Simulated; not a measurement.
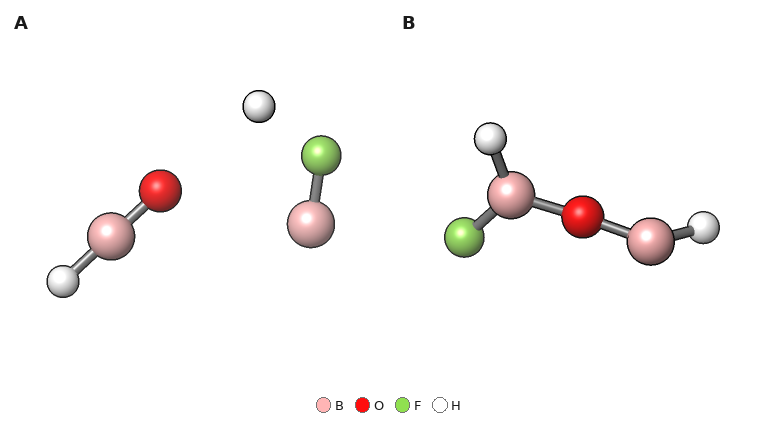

2 stationary structures of one formula. The species is neutral and a spin doublet. Geometries: PBE-D4/def2-SVP. Electronic energies: PBE-D4/def2-SVP, without zero-point energy. No frequency run is at hand to confirm each as a minimum.

Rank them by energy, lowest first.

Answer. B is lowest (C1); A lies 413.6 kJ/mol above it (C1).

Cost: of two timed runs behind this (inputs of 6 atoms), the shorter needed 16 s of wall time and the longer 39 s, on 2 threads of Arm Neoverse V1. The hosts were shared with other jobs. The program was a development build.
